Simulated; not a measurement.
# Run report: SiH$_{5}$O, molecular dynamics (part 1 of 3)

System: SiH$_{5}$O, multiplicity 2.
Method: UKS revPBE-D4/def2-SVP.

It belongs to a series of runs on one base structure; here: dynamics from the highest image of the converged band.

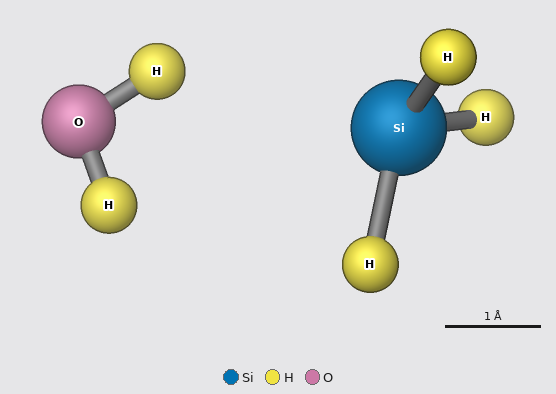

The input geometry (ball-and-stick view, seen at a tilt). Bond lengths as drawn: H–O 0.98 Å and H–Si 1.50 to 1.51 Å.

**The input**
```yaml
crystal:
  periodic: [false, false, false]
  atoms:
    - { symbol: Si, position_ang: [0.032993, 0.115935, -0.164326] }
    - { symbol: H, position_ang: [0.294526, 0.271683, 2.508431] }
    - { symbol: H, position_ang: [1.326146, -0.128111, -0.892147] }
    - { symbol: H, position_ang: [-0.729695, 1.286763, -0.720838] }
    - { symbol: H, position_ang: [-0.818186, -1.125043, -0.122193] }
    - { symbol: O, position_ang: [-0.048352, -0.273731, 3.246044] }
    - { symbol: H, position_ang: [-0.570432, -0.948595, 2.773528] }
magnetization:
  spin_polarized: true
  initial_magnetization: 1
basis:
  gaussian: { orbitals: def2-SVP }
hamiltonian:
  xc: revpbe
  dispersion: d4
md:
  timestep: 0.5
  n_steps: 200
  ensemble: nve
  temperature: 100.0
  initial_velocities: maxwell_boltzmann
  seed: 9771
```

Run on 1 thread of Arm Neoverse V2, 24 GiB of memory available, shared host.

Launched with:
```bash
dft run input.yaml --threads 1 --pin off --max-ram 2048MiB --backend cpu --events-out ev --progress --plain --runs-dir out
```

**What the program printed**
```
Engine: dft, aarch64-unknown-linux-gnu
Functional definition: revPBE
  parameter kappa = 1.245
  parameter beta = 0.06672455060314922
  exchange = pbe_x(kappa = kappa, mu = beta*pi^2/3)
  correlation = pbe_c(beta = beta)
629 factors; their error is unknown
mean field evaluation 1: about -9992.9006 eV, gradient 3.6e1 eV
mean field evaluation 2: about -9945.3620 eV, gradient 9.8e1 eV
mean field evaluation 4: about -9997.7077 eV, gradient 3.0e0 eV
mean field evaluation 8: about -9997.7786 eV, gradient 5.3e-2 eV
mean field evaluation 16: about -9997.7386 eV, gradient 1.2e-5 eV
mean field -9997.73860611 eV, -367.4101170638 hartree, gradient 1.2e-5 eV, S^2 0.752720; 0 other end points of the search recorded, 0 dependent functions left out
the calculation of the forces begins
reference -9997.73864275 eV, -367.4101184104 hartree; 14, 13 occupied and 43, 44 virtual orbitals, 629 factors
md step     0: t =     0.00 fs  T =   100.0 K  F+E_penalty+E_count = -9997.94839028 eV  E_kin = 0.064630 eV  conserved = -9997.88376028 eV  (27 SCF iters)
these checks for a lower state are left out or cut short: starts, cluster_reference, orbital_swaps, neighbouring_geometries, increment
629 factors; their error is unknown
mean field -9997.73778588 eV, -367.4100869209 hartree, gradient 2.4e-5 eV, S^2 0.752726; 0 other end points of the search recorded, 0 dependent functions left out
the calculation of the forces begins
reference -9997.73782252 eV, -367.4100882675 hartree; 14, 13 occupied and 43, 44 virtual orbitals, 629 factors
md step     1: t =     0.50 fs  T =    98.6 K  F+E_penalty+E_count = -9997.94749866 eV  E_kin = 0.063743 eV  conserved = -9997.88375560 eV  (28 SCF iters)
[... from here on the SCF iterations and repeated set-up lines of each step are left out, up to the last step ...]
md step     2: t =     1.00 fs  T =    94.5 K  F+E_penalty+E_count = -9997.94482285 eV  E_kin = 0.061095 eV  conserved = -9997.88372765 eV  (28 SCF iters)
md step     3: t =     1.50 fs  T =    88.4 K  F+E_penalty+E_count = -9997.94082347 eV  E_kin = 0.057141 eV  conserved = -9997.88368245 eV  (28 SCF iters)
md step     4: t =     2.00 fs  T =    81.4 K  F+E_penalty+E_count = -9997.93622795 eV  E_kin = 0.052598 eV  conserved = -9997.88363010 eV  (28 SCF iters)
md step     5: t =     2.50 fs  T =    74.7 K  F+E_penalty+E_count = -9997.93187138 eV  E_kin = 0.048289 eV  conserved = -9997.88358227 eV  (28 SCF iters)
md step     6: t =     3.00 fs  T =    69.6 K  F+E_penalty+E_count = -9997.92851310 eV  E_kin = 0.044964 eV  conserved = -9997.88354885 eV  (28 SCF iters)
md step     7: t =     3.50 fs  T =    66.8 K  F+E_penalty+E_count = -9997.92668154 eV  E_kin = 0.043146 eV  conserved = -9997.88353567 eV  (28 SCF iters)
md step     8: t =     4.00 fs  T =    66.6 K  F+E_penalty+E_count = -9997.92658497 eV  E_kin = 0.043042 eV  conserved = -9997.88354319 eV  (28 SCF iters)
md step     9: t =     4.50 fs  T =    68.9 K  F+E_penalty+E_count = -9997.92810344 eV  E_kin = 0.044536 eV  conserved = -9997.88356757 eV  (28 SCF iters)
md step    10: t =     5.00 fs  T =    73.1 K  F+E_penalty+E_count = -9997.93084903 eV  E_kin = 0.047247 eV  conserved = -9997.88360242 eV  (28 SCF iters)
md step    11: t =     5.50 fs  T =    78.3 K  F+E_penalty+E_count = -9997.93426603 eV  E_kin = 0.050625 eV  conserved = -9997.88364068 eV  (28 SCF iters)
md step    12: t =     6.00 fs  T =    83.7 K  F+E_penalty+E_count = -9997.93774011 eV  E_kin = 0.054064 eV  conserved = -9997.88367651 eV  (28 SCF iters)
md step    13: t =     6.50 fs  T =    88.2 K  F+E_penalty+E_count = -9997.94069173 eV  E_kin = 0.056986 eV  conserved = -9997.88370562 eV  (28 SCF iters)
md step    14: t =     7.00 fs  T =    91.2 K  F+E_penalty+E_count = -9997.94264495 eV  E_kin = 0.058920 eV  conserved = -9997.88372522 eV  (28 SCF iters)
md step    15: t =     7.50 fs  T =    92.1 K  F+E_penalty+E_count = -9997.94327400 eV  E_kin = 0.059541 eV  conserved = -9997.88373291 eV  (28 SCF iters)
md step    16: t =     8.00 fs  T =    90.8 K  F+E_penalty+E_count = -9997.94243886 eV  E_kin = 0.058710 eV  conserved = -9997.88372850 eV  (28 SCF iters)
md step    17: t =     8.50 fs  T =    87.4 K  F+E_penalty+E_count = -9997.94020632 eV  E_kin = 0.056496 eV  conserved = -9997.88371051 eV  (28 SCF iters)
md step    18: t =     9.00 fs  T =    82.3 K  F+E_penalty+E_count = -9997.93686361 eV  E_kin = 0.053184 eV  conserved = -9997.88367943 eV  (28 SCF iters)
md step    19: t =     9.50 fs  T =    76.2 K  F+E_penalty+E_count = -9997.93290305 eV  E_kin = 0.049264 eV  conserved = -9997.88363916 eV  (28 SCF iters)
md step    20: t =    10.00 fs  T =    70.2 K  F+E_penalty+E_count = -9997.92896412 eV  E_kin = 0.045368 eV  conserved = -9997.88359598 eV  (28 SCF iters)
md step    21: t =    10.50 fs  T =    65.3 K  F+E_penalty+E_count = -9997.92573251 eV  E_kin = 0.042175 eV  conserved = -9997.88355789 eV  (28 SCF iters)
md step    22: t =    11.00 fs  T =    62.3 K  F+E_penalty+E_count = -9997.92381010 eV  E_kin = 0.040277 eV  conserved = -9997.88353340 eV  (28 SCF iters)
md step    23: t =    11.50 fs  T =    62.0 K  F+E_penalty+E_count = -9997.92358541 eV  E_kin = 0.040058 eV  conserved = -9997.88352781 eV  (28 SCF iters)
md step    24: t =    12.00 fs  T =    64.4 K  F+E_penalty+E_count = -9997.92514762 eV  E_kin = 0.041605 eV  conserved = -9997.88354215 eV  (28 SCF iters)
md step    25: t =    12.50 fs  T =    69.2 K  F+E_penalty+E_count = -9997.92826944 eV  E_kin = 0.044697 eV  conserved = -9997.88357279 eV  (28 SCF iters)
md step    26: t =    13.00 fs  T =    75.6 K  F+E_penalty+E_count = -9997.93246477 eV  E_kin = 0.048852 eV  conserved = -9997.88361295 eV  (28 SCF iters)
md step    27: t =    13.50 fs  T =    82.7 K  F+E_penalty+E_count = -9997.93709816 eV  E_kin = 0.053444 eV  conserved = -9997.88365421 eV  (28 SCF iters)
md step    28: t =    14.00 fs  T =    89.5 K  F+E_penalty+E_count = -9997.94151287 eV  E_kin = 0.057823 eV  conserved = -9997.88369006 eV  (28 SCF iters)
md step    29: t =    14.50 fs  T =    95.0 K  F+E_penalty+E_count = -9997.94513859 eV  E_kin = 0.061422 eV  conserved = -9997.88371613 eV  (28 SCF iters)
md step    30: t =    15.00 fs  T =    98.8 K  F+E_penalty+E_count = -9997.94756241 eV  E_kin = 0.063832 eV  conserved = -9997.88373049 eV  (28 SCF iters)
md step    31: t =    15.50 fs  T =   100.3 K  F+E_penalty+E_count = -9997.94856018 eV  E_kin = 0.064828 eV  conserved = -9997.88373192 eV  (28 SCF iters)
md step    32: t =    16.00 fs  T =    99.6 K  F+E_penalty+E_count = -9997.94810650 eV  E_kin = 0.064384 eV  conserved = -9997.88372292 eV  (28 SCF iters)
md step    33: t =    16.50 fs  T =    97.0 K  F+E_penalty+E_count = -9997.94636168 eV  E_kin = 0.062659 eV  conserved = -9997.88370237 eV  (28 SCF iters)
md step    34: t =    17.00 fs  T =    92.8 K  F+E_penalty+E_count = -9997.94366601 eV  E_kin = 0.059994 eV  conserved = -9997.88367192 eV  (28 SCF iters)
md step    35: t =    17.50 fs  T =    88.0 K  F+E_penalty+E_count = -9997.94051513 eV  E_kin = 0.056881 eV  conserved = -9997.88363431 eV  (28 SCF iters)
md step    36: t =    18.00 fs  T =    83.4 K  F+E_penalty+E_count = -9997.93751490 eV  E_kin = 0.053920 eV  conserved = -9997.88359446 eV  (28 SCF iters)
md step    37: t =    18.50 fs  T =    80.1 K  F+E_penalty+E_count = -9997.93530182 eV  E_kin = 0.051742 eV  conserved = -9997.88355966 eV  (28 SCF iters)
md step    38: t =    19.00 fs  T =    78.7 K  F+E_penalty+E_count = -9997.93442994 eV  E_kin = 0.050892 eV  conserved = -9997.88353793 eV  (28 SCF iters)
md step    39: t =    19.50 fs  T =    80.0 K  F+E_penalty+E_count = -9997.93524482 eV  E_kin = 0.051709 eV  conserved = -9997.88353596 eV  (28 SCF iters)
md step    40: t =    20.00 fs  T =    83.9 K  F+E_penalty+E_count = -9997.93777909 eV  E_kin = 0.054223 eV  conserved = -9997.88355654 eV  (28 SCF iters)
md step    41: t =    20.50 fs  T =    89.9 K  F+E_penalty+E_count = -9997.94170896 eV  E_kin = 0.058112 eV  conserved = -9997.88359688 eV  (28 SCF iters)
md step    42: t =    21.00 fs  T =    97.1 K  F+E_penalty+E_count = -9997.94639832 eV  E_kin = 0.062750 eV  conserved = -9997.88364845 eV  (28 SCF iters)
md step    43: t =    21.50 fs  T =   104.2 K  F+E_penalty+E_count = -9997.95103041 eV  E_kin = 0.067331 eV  conserved = -9997.88369937 eV  (27 SCF iters)
md step    44: t =    22.00 fs  T =   109.9 K  F+E_penalty+E_count = -9997.95479367 eV  E_kin = 0.071056 eV  conserved = -9997.88373778 eV  (28 SCF iters)
md step    45: t =    22.50 fs  T =   113.4 K  F+E_penalty+E_count = -9997.95706834 eV  E_kin = 0.073313 eV  conserved = -9997.88375491 eV  (28 SCF iters)
md step    46: t =    23.00 fs  T =   114.2 K  F+E_penalty+E_count = -9997.95756130 eV  E_kin = 0.073812 eV  conserved = -9997.88374948 eV  (28 SCF iters)
md step    47: t =    23.50 fs  T =   112.4 K  F+E_penalty+E_count = -9997.95634576 eV  E_kin = 0.072622 eV  conserved = -9997.88372393 eV  (28 SCF iters)
md step    48: t =    24.00 fs  T =   108.5 K  F+E_penalty+E_count = -9997.95381460 eV  E_kin = 0.070129 eV  conserved = -9997.88368548 eV  (28 SCF iters)
md step    49: t =    24.50 fs  T =   103.5 K  F+E_penalty+E_count = -9997.95056402 eV  E_kin = 0.066920 eV  conserved = -9997.88364361 eV  (28 SCF iters)
md step    50: t =    25.00 fs  T =    98.5 K  F+E_penalty+E_count = -9997.94725095 eV  E_kin = 0.063645 eV  conserved = -9997.88360619 eV  (28 SCF iters)
md step    51: t =    25.50 fs  T =    94.2 K  F+E_penalty+E_count = -9997.94446929 eV  E_kin = 0.060891 eV  conserved = -9997.88357813 eV  (28 SCF iters)
md step    52: t =    26.00 fs  T =    91.5 K  F+E_penalty+E_count = -9997.94267016 eV  E_kin = 0.059109 eV  conserved = -9997.88356090 eV  (28 SCF iters)
md step    53: t =    26.50 fs  T =    90.6 K  F+E_penalty+E_count = -9997.94213396 eV  E_kin = 0.058580 eV  conserved = -9997.88355412 eV  (28 SCF iters)
md step    54: t =    27.00 fs  T =    91.9 K  F+E_penalty+E_count = -9997.94297819 eV  E_kin = 0.059422 eV  conserved = -9997.88355595 eV  (28 SCF iters)
md step    55: t =    27.50 fs  T =    95.3 K  F+E_penalty+E_count = -9997.94518176 eV  E_kin = 0.061616 eV  conserved = -9997.88356528 eV  (29 SCF iters)
md step    56: t =    28.00 fs  T =   100.6 K  F+E_penalty+E_count = -9997.94860112 eV  E_kin = 0.065019 eV  conserved = -9997.88358235 eV  (29 SCF iters)
md step    57: t =    28.50 fs  T =   107.3 K  F+E_penalty+E_count = -9997.95296930 eV  E_kin = 0.069362 eV  conserved = -9997.88360737 eV  (28 SCF iters)
md step    58: t =    29.00 fs  T =   114.9 K  F+E_penalty+E_count = -9997.95788944 eV  E_kin = 0.074249 eV  conserved = -9997.88364022 eV  (28 SCF iters)
md step    59: t =    29.50 fs  T =   122.5 K  F+E_penalty+E_count = -9997.96284203 eV  E_kin = 0.079164 eV  conserved = -9997.88367803 eV  (28 SCF iters)
md step    60: t =    30.00 fs  T =   129.2 K  F+E_penalty+E_count = -9997.96723292 eV  E_kin = 0.083518 eV  conserved = -9997.88371473 eV  (28 SCF iters)
md step    61: t =    30.50 fs  T =   134.2 K  F+E_penalty+E_count = -9997.97049075 eV  E_kin = 0.086748 eV  conserved = -9997.88374246 eV  (28 SCF iters)
md step    62: t =    31.00 fs  T =   136.8 K  F+E_penalty+E_count = -9997.97219459 eV  E_kin = 0.088443 eV  conserved = -9997.88375192 eV  (28 SCF iters)
md step    63: t =    31.50 fs  T =   136.9 K  F+E_penalty+E_count = -9997.97220166 eV  E_kin = 0.088462 eV  conserved = -9997.88373940 eV  (28 SCF iters)
md step    64: t =    32.00 fs  T =   134.6 K  F+E_penalty+E_count = -9997.97071559 eV  E_kin = 0.087009 eV  conserved = -9997.88370611 eV  (28 SCF iters)
md step    65: t =    32.50 fs  T =   130.9 K  F+E_penalty+E_count = -9997.96827120 eV  E_kin = 0.084613 eV  conserved = -9997.88365832 eV  (28 SCF iters)
md step    66: t =    33.00 fs  T =   126.9 K  F+E_penalty+E_count = -9997.96562969 eV  E_kin = 0.082023 eV  conserved = -9997.88360694 eV  (28 SCF iters)
md step    67: t =    33.50 fs  T =   123.8 K  F+E_penalty+E_count = -9997.96360684 eV  E_kin = 0.080043 eV  conserved = -9997.88356404 eV  (29 SCF iters)
md step    68: t =    34.00 fs  T =   122.8 K  F+E_penalty+E_count = -9997.96288424 eV  E_kin = 0.079345 eV  conserved = -9997.88353930 eV  (29 SCF iters)
md step    69: t =    34.50 fs  T =   124.3 K  F+E_penalty+E_count = -9997.96385705 eV  E_kin = 0.080319 eV  conserved = -9997.88353766 eV  (28 SCF iters)
md step    70: t =    35.00 fs  T =   128.4 K  F+E_penalty+E_count = -9997.96655826 eV  E_kin = 0.083000 eV  conserved = -9997.88355791 eV  (27 SCF iters)
md step    71: t =    35.50 fs  T =   134.7 K  F+E_penalty+E_count = -9997.97067634 eV  E_kin = 0.087082 eV  conserved = -9997.88359389 eV  (28 SCF iters)
md step    72: t =    36.00 fs  T =   142.4 K  F+E_penalty+E_count = -9997.97565079 eV  E_kin = 0.092014 eV  conserved = -9997.88363654 eV  (28 SCF iters)
md step    73: t =    36.50 fs  T =   150.3 K  F+E_penalty+E_count = -9997.98081062 eV  E_kin = 0.097133 eV  conserved = -9997.88367719 eV  (28 SCF iters)
md step    74: t =    37.00 fs  T =   157.5 K  F+E_penalty+E_count = -9997.98550983 eV  E_kin = 0.101800 eV  conserved = -9997.88370953 eV  (28 SCF iters)
md step    75: t =    37.50 fs  T =   163.2 K  F+E_penalty+E_count = -9997.98922623 eV  E_kin = 0.105496 eV  conserved = -9997.88373017 eV  (28 SCF iters)
md step    76: t =    38.00 fs  T =   166.9 K  F+E_penalty+E_count = -9997.99161261 eV  E_kin = 0.107873 eV  conserved = -9997.88373950 eV  (28 SCF iters)
md step    77: t =    38.50 fs  T =   168.3 K  F+E_penalty+E_count = -9997.99250492 eV  E_kin = 0.108767 eV  conserved = -9997.88373820 eV  (28 SCF iters)
md step    78: t =    39.00 fs  T =   167.4 K  F+E_penalty+E_count = -9997.99191570 eV  E_kin = 0.108189 eV  conserved = -9997.88372641 eV  (28 SCF iters)
md step    79: t =    39.50 fs  T =   164.5 K  F+E_penalty+E_count = -9997.99002756 eV  E_kin = 0.106323 eV  conserved = -9997.88370412 eV  (28 SCF iters)
md step    80: t =    40.00 fs  T =   160.2 K  F+E_penalty+E_count = -9997.98718813 eV  E_kin = 0.103515 eV  conserved = -9997.88367290 eV  (28 SCF iters)
md step    81: t =    40.50 fs  T =   155.1 K  F+E_penalty+E_count = -9997.98388989 eV  E_kin = 0.100254 eV  conserved = -9997.88363579 eV  (28 SCF iters)
md step    82: t =    41.00 fs  T =   150.3 K  F+E_penalty+E_count = -9997.98072073 eV  E_kin = 0.097123 eV  conserved = -9997.88359801 eV  (29 SCF iters)
md step    83: t =    41.50 fs  T =   146.5 K  F+E_penalty+E_count = -9997.97827820 eV  E_kin = 0.094711 eV  conserved = -9997.88356693 eV  (29 SCF iters)
md step    84: t =    42.00 fs  T =   144.7 K  F+E_penalty+E_count = -9997.97705771 eV  E_kin = 0.093509 eV  conserved = -9997.88354899 eV  (29 SCF iters)
md step    85: t =    42.50 fs  T =   145.1 K  F+E_penalty+E_count = -9997.97734791 eV  E_kin = 0.093799 eV  conserved = -9997.88354846 eV  (28 SCF iters)
md step    86: t =    43.00 fs  T =   147.9 K  F+E_penalty+E_count = -9997.97916238 eV  E_kin = 0.095597 eV  conserved = -9997.88356577 eV  (29 SCF iters)
md step    87: t =    43.50 fs  T =   152.6 K  F+E_penalty+E_count = -9997.98223198 eV  E_kin = 0.098635 eV  conserved = -9997.88359729 eV  (29 SCF iters)
md step    88: t =    44.00 fs  T =   158.5 K  F+E_penalty+E_count = -9997.98606148 eV  E_kin = 0.102425 eV  conserved = -9997.88363659 eV  (29 SCF iters)
md step    89: t =    44.50 fs  T =   164.6 K  F+E_penalty+E_count = -9997.99003335 eV  E_kin = 0.106358 eV  conserved = -9997.88367539 eV  (29 SCF iters)
md step    90: t =    45.00 fs  T =   169.9 K  F+E_penalty+E_count = -9997.99353294 eV  E_kin = 0.109826 eV  conserved = -9997.88370692 eV  (29 SCF iters)
md step    91: t =    45.50 fs  T =   173.8 K  F+E_penalty+E_count = -9997.99605871 eV  E_kin = 0.112332 eV  conserved = -9997.88372657 eV  (29 SCF iters)
md step    92: t =    46.00 fs  T =   175.7 K  F+E_penalty+E_count = -9997.99729677 eV  E_kin = 0.113564 eV  conserved = -9997.88373311 eV  (29 SCF iters)
md step    93: t =    46.50 fs  T =   175.5 K  F+E_penalty+E_count = -9997.99714616 eV  E_kin = 0.113420 eV  conserved = -9997.88372613 eV  (29 SCF iters)
md step    94: t =    47.00 fs  T =   173.3 K  F+E_penalty+E_count = -9997.99571053 eV  E_kin = 0.112002 eV  conserved = -9997.88370871 eV  (29 SCF iters)
md step    95: t =    47.50 fs  T =   169.5 K  F+E_penalty+E_count = -9997.99326109 eV  E_kin = 0.109577 eV  conserved = -9997.88368371 eV  (29 SCF iters)
md step    96: t =    48.00 fs  T =   164.9 K  F+E_penalty+E_count = -9997.99019668 eV  E_kin = 0.106544 eV  conserved = -9997.88365309 eV  (29 SCF iters)
md step    97: t =    48.50 fs  T =   160.0 K  F+E_penalty+E_count = -9997.98700617 eV  E_kin = 0.103387 eV  conserved = -9997.88361962 eV  (29 SCF iters)
md step    98: t =    49.00 fs  T =   155.7 K  F+E_penalty+E_count = -9997.98422291 eV  E_kin = 0.100636 eV  conserved = -9997.88358731 eV  (29 SCF iters)
md step    99: t =    49.50 fs  T =   152.9 K  F+E_penalty+E_count = -9997.98236054 eV  E_kin = 0.098799 eV  conserved = -9997.88356170 eV  (28 SCF iters)
md step   100: t =    50.00 fs  T =   152.1 K  F+E_penalty+E_count = -9997.98182608 eV  E_kin = 0.098277 eV  conserved = -9997.88354889 eV  (29 SCF iters)
md step   101: t =    50.50 fs  T =   153.6 K  F+E_penalty+E_count = -9997.98282433 eV  E_kin = 0.099270 eV  conserved = -9997.88355389 eV  (29 SCF iters)
md step   102: t =    51.00 fs  T =   157.4 K  F+E_penalty+E_count = -9997.98528218 eV  E_kin = 0.101704 eV  conserved = -9997.88357787 eV  (29 SCF iters)
md step   103: t =    51.50 fs  T =   162.8 K  F+E_penalty+E_count = -9997.98882753 eV  E_kin = 0.105210 eV  conserved = -9997.88361754 eV  (29 SCF iters)
md step   104: t =    52.00 fs  T =   168.9 K  F+E_penalty+E_count = -9997.99284024 eV  E_kin = 0.109175 eV  conserved = -9997.88366512 eV  (29 SCF iters)
md step   105: t =    52.50 fs  T =   174.6 K  F+E_penalty+E_count = -9997.99657178 eV  E_kin = 0.112862 eV  conserved = -9997.88370988 eV  (29 SCF iters)
md step   106: t =    53.00 fs  T =   178.8 K  F+E_penalty+E_count = -9997.99930728 eV  E_kin = 0.115565 eV  conserved = -9997.88374262 eV  (29 SCF iters)
```

Run time: the revPBE-D4/def2-SVP dynamics run behind this (7 atoms in its input) needed 5.4 min (wall time) on one thread of Arm Neoverse V2. The machine was shared, and the program was a development build.
